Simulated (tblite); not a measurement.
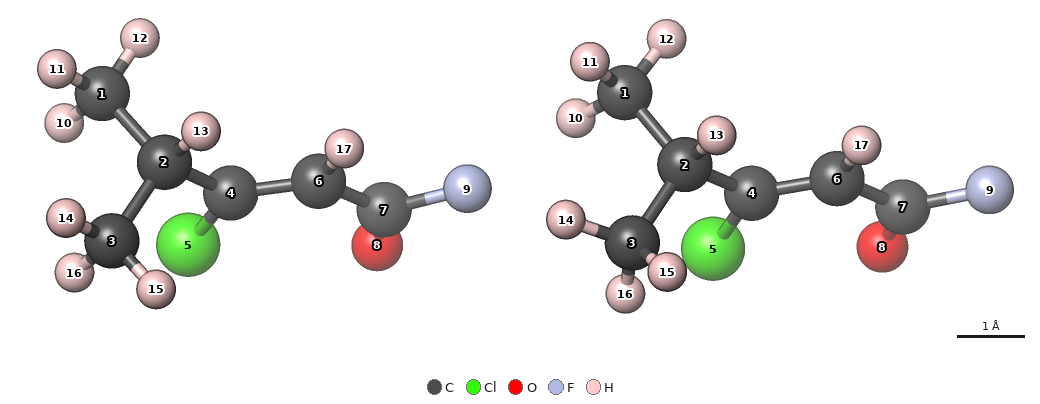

Two geometries of C6H8ClFO, drawn at one scale. One is the start of a relaxation, the other its converged end. A ball-and-stick model, seen at a tilt.

Computed with tblite 0.8.0, GFN2-xTB geometry optimisation, gas phase. 

> Which of the two is the end point?

The left one is the relaxed one. Over 70 geometry steps the energy falls by 0.649 eV. H16 moves most after the best rigid fit: 0.57 Å. By element the largest moves are H 0.57 Å, O 0.22 Å, F 0.17 Å, Cl 0.14 Å, C 0.06 Å. Some distances before and after: Cl5–O8 2.589 → 2.899 Å, C7–O8 1.261 → 1.185 Å, C4–Cl5 1.770 → 1.705 Å, C2–H13 1.126 → 1.094 Å. Among the angles between lasting bonds that change: C6–C7–O8 122.8° → 131.6°, C6–C7–F9 117.7° → 109.8°, C3–C2–H13 103.5° → 108.9°. Groups turn about C2–C3 by about 30°.

The GFN2-xTB geometry optimisation behind this (17 atoms in its input) took 0.87 s (wall time) on one thread of Arm Neoverse N1, with a peak memory of 0.18 GiB. The host was shared with other jobs.
